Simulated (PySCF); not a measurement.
C3H15N2PSi2

The calculation's input:

```
{"job": {"kind": "nmr", "xc": "PBE0", "basis": "pcSseg-1"}, "charge": 0, "multiplicity": 1}
C      1.730142     1.757777     0.176856
N      1.419467     0.478403    -0.419323
C      1.991345    -0.604280     0.345320
C      0.000072     0.308312    -0.697057
Si    -0.225550    -1.018770    -2.061295
Si    -1.170308     0.089030     0.815791
N     -0.982644    -1.481658     1.517647
P     -3.260557     0.411840     0.022773
H      1.317520     1.869424     1.190495
H      1.333103     2.554714    -0.450952
H      2.813405     1.869927     0.229291
H      1.808264    -1.544437    -0.170277
H      1.576390    -0.673149     1.361139
H      3.068862    -0.453199     0.413547
H     -0.319322     1.242894    -1.176380
H     -1.557554    -0.874050    -2.649033
H      0.823409    -0.815222    -3.057789
H     -0.113570    -2.385442    -1.528366
H     -0.907682     0.996840     1.947053
H     -1.702738    -1.804574     2.145292
H     -0.702091    -2.241252     0.918460
H     -3.125388     1.777400    -0.138801
H     -3.819328     0.566457     1.275690
```

Run with:

```sh
OMP_NUM_THREADS=1 python probes_run.py task.json out
```

Geometry: GFN2-xTB.

Method: PBE0/pcSseg-1, SCF density, gas phase, non-relativistic (PySCF 2.14.0).

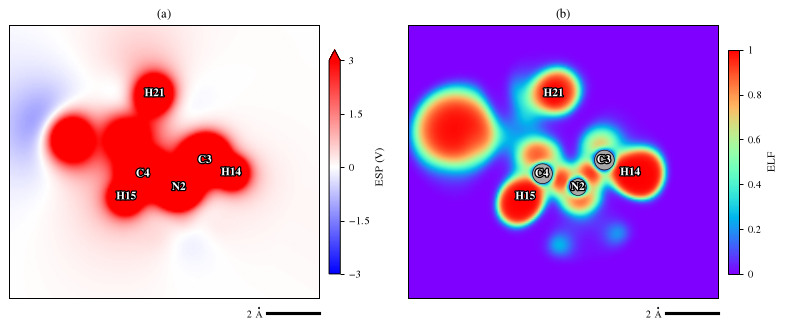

Figure 1. (a) molecular electrostatic potential; (b) electron localisation function on the plane of atoms N2, C3 and H14. Grey discs cover the atomic cores in the ELF map.

Q: Interpret the plot.

A:
- Atoms in the plane: N, C and H.
- C–N (1.44 Å): the ELF peaks at about 0.95 between the atoms; a shared electron pair.
- C–H (1.09 Å): the ELF climbs to about 1 towards the hydrogen, as it does in any bond to H: a covalent bond by its length.
- The ELF also peaks beside P8, away from the bonds: lone-pair regions.
- In this plane, outside the dense part of the molecule, the potential is most negative (−1.1 V) near P8, which lies off the plane.

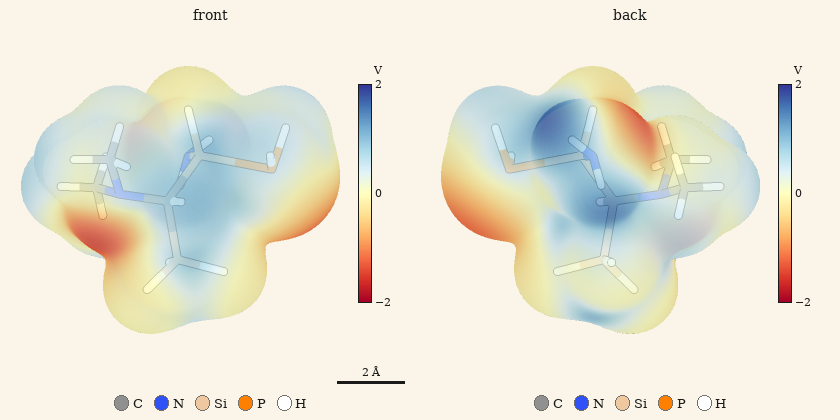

Figure 2. The electrostatic potential painted on the density surface at 0.002 e/bohr³, seen from the front and from behind; red is negative and blue positive.

Q: Describe the electrostatic potential map.

A: The most negative region (about −1.4 V) lies over N2, the most positive (about +1.6 V) over H20. N2 is a likely acceptor of a hydrogen bond.

Q: What dipole moment does the calculation give?

A: Its dipole moment is 1.15 D.

Time and hardware: the PBE0/pcSseg-1 NMR shielding run behind this (23 atoms in its input) took 1.8 min of wall time on one thread of Arm Neoverse N1, with a peak memory of 1.1 GiB. The host was shared with other jobs, which can slow a run.
